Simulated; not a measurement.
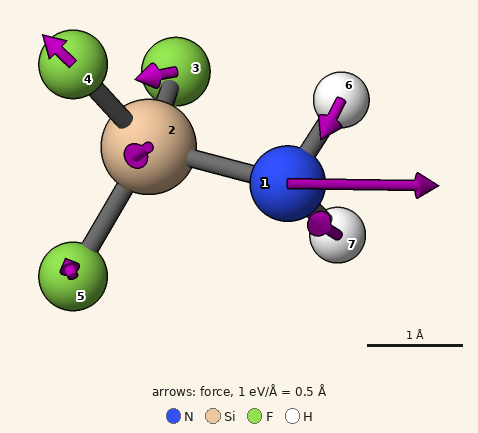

Starting geometry of SiNH2F3 with the computed forces as purple arrows. A ball-and-stick model, seen at a tilt.

The run was meant to prepare an end point of a later path (inversion) calculation, from a guessed geometry; whether the relaxed structure still is that end point isn't judged here.

These are results of RKS PBE0-D4/def2-SVP, not measurements.

Input
```yaml
crystal:
  periodic: [false, false, false]
  atoms:
    - { symbol: "N", position_ang: [-0.1256, 0.6986, 0.8002] }
    - { symbol: Si, position_ang: [0.2761, -0.4783, -0.2885] }
    - { symbol: F, position_ang: [-0.8226, -0.4355, -1.4848] }
    - { symbol: F, position_ang: [0.3005, -1.8592, 0.4763] }
    - { symbol: F, position_ang: [1.7421, -0.155, -0.8502] }
    - { symbol: H, position_ang: [-1.1326, 0.559, 1.0507] }
    - { symbol: H, position_ang: [-0.1767, 1.6023, 0.2505] }
basis:
  gaussian: { orbitals: def2-SVP }
hamiltonian:
  xc: pbe0
  dispersion: d4
relax:
  f_tol: 0.015
  max_steps: 40
output:
  orbitals: {}
```

Command:
```bash
dft run input.yaml --threads 1 --pin off --max-ram 2048MiB --backend cpu --events-out ev --progress --plain --runs-dir out
```

Question: Is this structure relaxed? If not, where do the atoms go?

Answer: It isn't relaxed: the largest force vector, on N1, is 3.31 eV/Å. The final displacements follow the starting forces only in part (cosine between the two patterns 0.44). The energy falls by 0.401 eV in 7 geometry steps. Largest force component: 2.6 eV/Å at the start, 0.0009 eV/Å at the end. F3 moves most after the best rigid fit: 0.40 Å. Largest moves by element: F 0.40 Å, H 0.29 Å, N 0.25 Å, Si 0.09 Å. Near-neighbour distances that change, for instance: N1–H7 1.059 → 1.012 Å, N1–H6 1.047 → 1.012 Å, N1–Si2 1.653 → 1.679 Å, Si2–F4 1.579 → 1.600 Å. Among the angles between lasting bonds that change: Si2–N1–H7 106.1° → 122.4°, Si2–N1–H6 107.2° → 122.7°, H6–N1–H7 101.0° → 113.3°. Cost: 44 s on 1 thread of Arm Neoverse N1 (shared host), peak memory 0.16 GiB.
